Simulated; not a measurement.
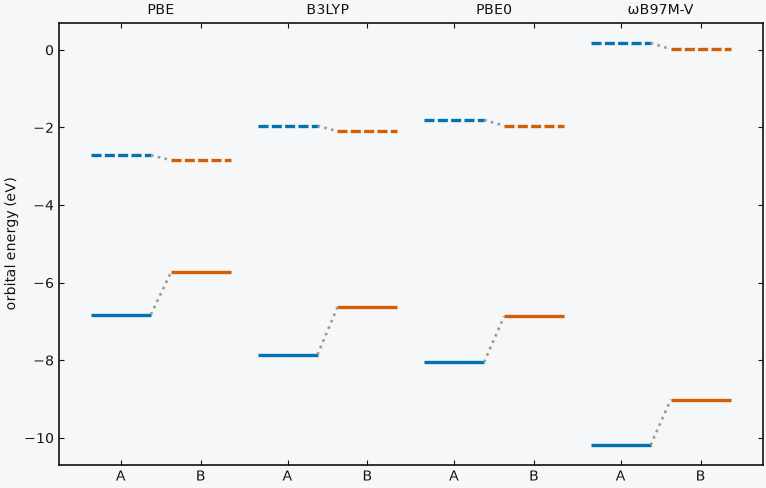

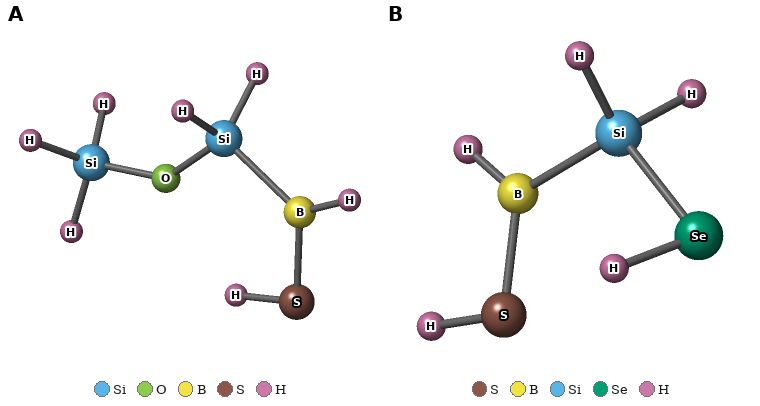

One change: A, BSi₂H₇SO (SMILES [SiH3]O[SiH2]BS), becomes B, BSiH₅SeS (SMILES SB[SiH2][SeH]). SiH₃O (bound through O) on Si is replaced by SeH. HOMO (solid) and LUMO (dashed) computed in def2-TZVPP at PBE0-D4/def2-TZVP geometries, both minima by their frequencies, gas phase. Empty levels above zero depend strongly on the basis.

Q: What does the change do to HOMO and LUMO?

A: PBE: the HOMO rises by 1.08 eV, the LUMO falls by 0.13 eV, and the separation goes from 4.11 to 2.90 eV. B3LYP: the HOMO rises by 1.22 eV, the LUMO falls by 0.15 eV, and the separation goes from 5.90 to 4.53 eV. PBE0: the HOMO rises by 1.18 eV, the LUMO falls by 0.15 eV, and the separation goes from 6.24 to 4.92 eV. ωB97M-V: the HOMO rises by 1.17 eV, the LUMO falls by 0.16 eV, and the separation goes from 10.36 to 9.04 eV.

Q: Do the functionals agree on the effect?

A: They agree on the direction for both levels; the HOMO shift lies between 1.08 and 1.22 eV and the LUMO shift between −0.16 and −0.13 eV, while the separations themselves differ by up to 6.3 eV between functionals.

Note: one conformer of each flexible molecule.
